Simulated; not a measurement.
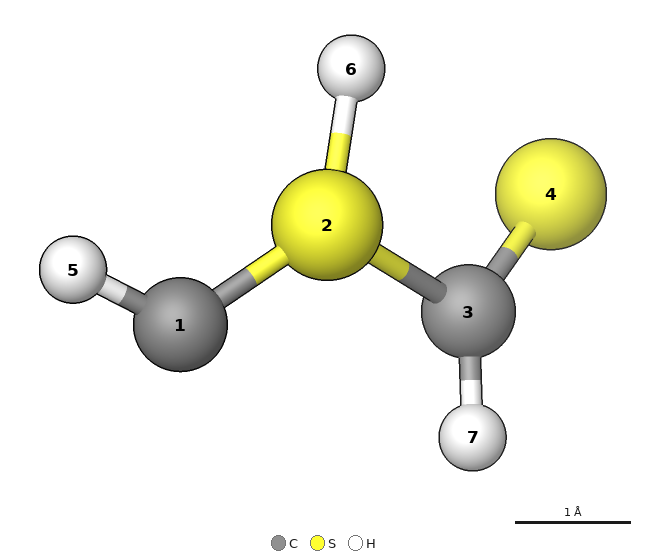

Numbered structure. The species has charge +1 and is a spin singlet. The geometry was computed by an optimisation with PBE-D4/def2-SVP. No frequency run is at hand to confirm it as a minimum.

Give these bond angles: S2–C1–H5, C1–S2–C3, C1–S2–H6, C3–S2–H6, S2–C3–S4, S2–C3–H7, S4–C3–H7.

| angle | degrees |
| --- | --- |
| S2–C1–H5 | 121.1 |
| C1–S2–C3 | 117.1 |
| C1–S2–H6 | 134.6 |
| C3–S2–H6 | 95.7 |
| S2–C3–S4 | 115.4 |
| S2–C3–H7 | 110.2 |
| S4–C3–H7 | 134.4 |

The run behind this (7 atoms in its input) took 16 s of wall time on 2 threads of Arm Neoverse V2. The host was shared, so the time is rough. The program was a development build.
